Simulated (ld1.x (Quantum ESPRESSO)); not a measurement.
# Ruthenium: generating and testing an ultrasoft potential

Aim: build the potential from the settings below, then test how well it stands in for the atom: other configurations, scattering, ghost states and the plane-wave cutoff that it needs.

Method: ld1.x (Quantum ESPRESSO) 7.5, LDA (PW92), scalar-relativistic.

**1. The atom and the settings**

Typed settings, in words:

| Item | Value |
| --- | --- |
| element | ruthenium (Ru, Z = 44) |
| type | ultrasoft |
| frozen core | [Ar] 3d10 |
| valence charge | 16 |
| reference configuration | 4s2 4p6 4d7 5s1 5p0 |
| partial waves | 4s (bound): rcut 1.60, rcutus 2.05 bohr; 5s (bound): rcut 1.60, rcutus 2.05 bohr; 4p (bound): rcut 1.50, rcutus 1.70 bohr; 5p (bound, empty): rcut 1.50, rcutus 1.70 bohr; 4d (bound): rcut 1.90, rcutus 2.25 bohr; 4d channel at -0.1 Ry: rcut 1.90, rcutus 2.25 bohr |
| local potential | all-electron potential smoothed inside 1.65 bohr (lloc = -2) |
| core correction | a·sin(br)/r model core inside 1.20 bohr |
| augmentation charge | built from norm-conserving waves at rcut, not smoothed further |

The nodes and maxima of the atom's own shells, from an earlier all-electron run, set the scale for the radii.

All-electron outer shells of the reference configuration (LDA (PW92), scalar-relativistic, ld1.x):

```
shell  level (eV)  outermost node (bohr)  outermost maximum (bohr)
   3p     -446.90                   0.16                      0.36
   3d     -273.48                      –                      0.30
   4s      -76.44                   0.48                      0.91
   4p      -46.53                   0.49                      0.98
   4d       -5.40                   0.48                      1.21
   5s       -4.51                   1.24                      2.73
   5p       -1.03                   1.41                      3.82
```

**2. The generation run**

Input file Ru.in:

```
 &input
   title='Ru', zed=44., rel=1, dft='PW', iswitch=3,
   config='[Kr] 4d7 5s1 5p0',
   nld=3, rlderiv=2.45, eminld=-8.0, emaxld=5.0, deld=0.04
 /
 &inputp
   pseudotype=3, tm=.true., lloc=-2, rcloc=1.65,
   nlcc=.true., rcore=1.20,
   file_pseudopw='Ru.UPF', file_wfcaegen='ae.wfc', file_wfcncgen='nc.wfc', file_beta='beta', file_chi='chi', file_wfcusgen='us.wfc'
 /
6
4S  1  0   2.00   0.00  1.60  2.05  0.0
5S  2  0   1.00   0.00  1.60  2.05  0.0
4P  2  1   6.00   0.00  1.50  1.70  0.0
5P  3  1   0.00   0.00  1.50  1.70  0.0
4D  3  2   7.00   0.00  1.90  2.25  0.0
4D  3  2   0.00  -0.10  1.90  2.25  0.0
 &test
   configts(1)='4s2 4p6 4d7 5s1 5p0'
 /
```

Launch:

```bash
$ ld1.x < Ru.in > Ru.out
```

Output in Ru.out (without the banner and most projector matrices):

```text
     Program LD1 v.7.5
     --------------------------- All-electron run ----------------------------

     Ru
     scalar relativistic calculation

     atomic number is 44.00
     dft =PW   lsd =0 sic =0 latt =0  beta=0.20 tr2=1.0E-14
     Exchange-correlation= PW
                           (   1   4   0   0   0   0   0)
     mesh =1233 r(mesh) = 101.06970 a.u. xmin = -7.00 dx = 0.01250
     1 Ry =  13.60569312 eV, c = 137.03599908

     n l     nl                  e(Ry)          e(Ha)          e(eV)
     1 0     1S 1( 2.00)     -1610.2483      -805.1242    -21908.5445
     2 0     2S 1( 2.00)      -231.5794      -115.7897     -3150.7982
     2 1     2P 1( 6.00)      -207.5536      -103.7768     -2823.9105
     3 0     3S 1( 2.00)       -40.7415       -20.3708      -554.3164
     3 1     3P 1( 6.00)       -32.8464       -16.4232      -446.8982
     4 0     4S 1( 2.00)        -5.6183        -2.8092       -76.4411
     4 1     4P 1( 6.00)        -3.4198        -1.7099       -46.5292
     3 2     3D 1(10.00)       -20.1007       -10.0504      -273.4844
     4 2     4D 1( 7.00)        -0.3969        -0.1985        -5.4006
     5 0     5S 1( 1.00)        -0.3315        -0.1658        -4.5108
     5 1     5P 1( 0.00)        -0.0759        -0.0379        -1.0321

     final scf error:  1.7E-15 reached in  29 iterations

     Etot =   -9052.556421 Ry,   -4526.278210 Ha, -123166.304642 eV

     Ekin =    9358.592935 Ry,    4679.296467 Ha,  127330.143532 eV
     Encl =  -21846.537477 Ry,  -10923.268738 Ha, -297237.284711 eV
     Eh   =    3693.078191 Ry,    1846.539096 Ha,   50246.888551 eV
     Exc  =    -257.690070 Ry,    -128.845035 Ha,   -3506.052015 eV

     normalization and overlap integrals

     s(1S/1S) =  1.000000  <r> =   0.0335  <r2> =    0.0015  r(max) =   0.0216
     s(2S/2S) =  1.000000  <r> =   0.1458  <r2> =    0.0251  r(max) =   0.1229
     s(2P/2P) =  1.000000  <r> =   0.1270  <r2> =    0.0197  r(max) =   0.0981
     s(3S/3S) =  1.000000  <r> =   0.4035  <r2> =    0.1864  r(max) =   0.3600
     s(3P/3P) =  1.000000  <r> =   0.4036  <r2> =    0.1894  r(max) =   0.3555
     s(4S/4S) =  1.000000  <r> =   1.0176  <r2> =    1.1753  r(max) =   0.9078
     s(4P/4P) =  1.000000  <r> =   1.1275  <r2> =    1.4608  r(max) =   0.9785
     s(3D/3D) =  1.000000  <r> =   0.3844  <r2> =    0.1770  r(max) =   0.3022
     s(4D/4D) =  1.000000  <r> =   1.7060  <r2> =    3.6562  r(max) =   1.2102
     s(5S/5S) =  1.000000  <r> =   3.3379  <r2> =   12.8765  r(max) =   2.7273
     s(5P/5P) =  1.000000  <r> =   5.0304  <r2> =   30.2370  r(max) =   3.8221

     ------------------------ End of All-electron run ------------------------

     --------------------- Generating US pseudopotential ---------------------

      Generating local potential from pseudized AE potential:
      Matching radius rcloc =   1.6500
      Enforcing V''(0)=0 (lloc=-2)

      Local pseudo, rcloc= 1.634 Estimated cut-off energy=    12.09 Ry

      Computing core charge for nlcc:

       r > 1.21 : true rho core
       r < 1.21 : rho core = a sin(br)/r    a=   0.27  b=   2.38

      Integrated core pseudo-charge :   0.16

      Wfc   4S  rcut= 1.593  Using Troullier-Martins method
      Wfc-us  4S rcutus= 2.046  Estimated cut-off energy=    13.83 Ry

      Wfc   5S  rcut= 1.593  Using Troullier-Martins method
      Wfc-us  5S rcutus= 2.046  Estimated cut-off energy=    28.24 Ry

      Wfc   4P  rcut= 1.516  Using Troullier-Martins method
      Wfc-us  4P rcutus= 1.717  Estimated cut-off energy=    28.66 Ry

      Wfc   5P  rcut= 1.516  Using Troullier-Martins method
      Wfc-us  5P rcutus= 1.717  Estimated cut-off energy=    52.18 Ry

      Wfc   4D  rcut= 1.898  Using Troullier-Martins method
      Wfc-us  4D rcutus= 2.261  Estimated cut-off energy=    22.85 Ry

      Wfc   4D  rcut= 1.898  Using Troullier-Martins method
      Wfc-us  4D rcutus= 2.261  Estimated cut-off energy=    25.26 Ry

     ------------------- End of pseudopotential generation -------------------

     [... the all-electron block is printed once more ...]


     Computing logarithmic derivative in   2.45243
     Computing logarithmic derivative in   2.45243
     Computing the partial wave expansion
     R is outside the sphere for l=    0 j= 0.00
     R is outside the sphere for l=    0 j= 0.00
     R is outside the sphere for l=    1 j= 0.00
     R is outside the sphere for l=    1 j= 0.00
     R is outside the sphere for l=    2 j= 0.00
     R is outside the sphere for l=    2 j= 0.00

     ---------------------- Testing the pseudopotential ----------------------

     Ru
     scalar relativistic calculation

     atomic number is 44.00   valence charge is 16.00
     dft =PW   lsd =0 sic =0 latt =0  beta=0.20 tr2=1.0E-14
     mesh =1233 r(mesh) = 101.06970 xmin = -7.00 dx = 0.01250

     n l     nl             e AE (Ry)        e PS (Ry)    De AE-PS (Ry)
     1 0     4S   1( 2.00)       -5.61832       -5.69685        0.07853  !
     2 1     4P   1( 6.00)       -3.41983       -3.49682        0.07698  !
     3 2     4D   1( 7.00)       -0.39694       -0.46697        0.07003  !
     2 0     5S   1( 1.00)       -0.33153       -0.24160       -0.08993  !
     3 1     5P   1( 0.00)       -0.07586       -0.07833        0.00248

     eps = 6.0E-15  iter = 17

     Etot =   -9052.556421 Ry,   -4526.278210 Ha, -123166.304642 eV
     Etotps =  -189.614555 Ry,     -94.807277 Ha,   -2579.837441 eV

     Ekin =      44.889700 Ry,      22.444850 Ha,     610.755476 eV
     Encl =    -370.418411 Ry,    -185.209206 Ha,   -5039.799234 eV
     Ehrt =     159.538744 Ry,      79.769372 Ha,    2170.635188 eV
     Ecxc =     -19.667556 Ry,      -9.833778 Ha,    -267.590727 eV
     (Ecc =      -0.078173 Ry,      -0.039086 Ha,      -1.063597 eV)
     Epseu=      -3.957031 Ry,      -1.978515 Ha,     -53.838144 eV

     ---------------------- End of pseudopotential test ----------------------
```

It took 2.5 s on 1 thread of Neoverse-V1, shared host. This counts the later configuration tests of the new file too.

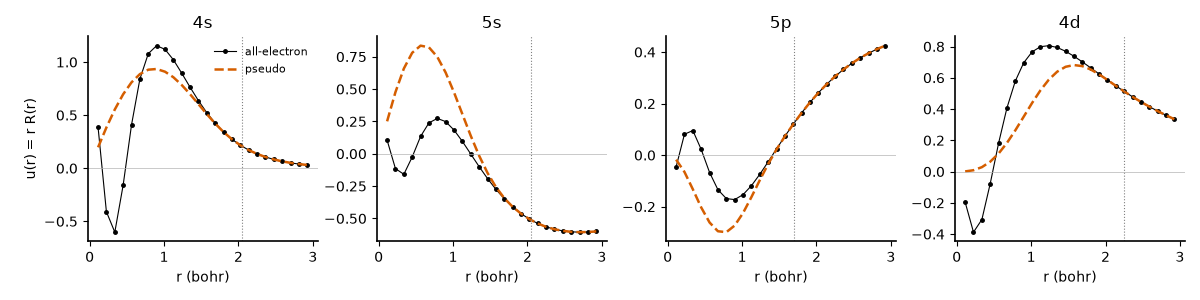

All-electron and pseudo partial waves (4s, 5s, 5p, 4d), with the matching radii dotted. The curves join 26 sampled radii, too few to resolve the innermost nodes.

(Continued in part 2 of 2.)
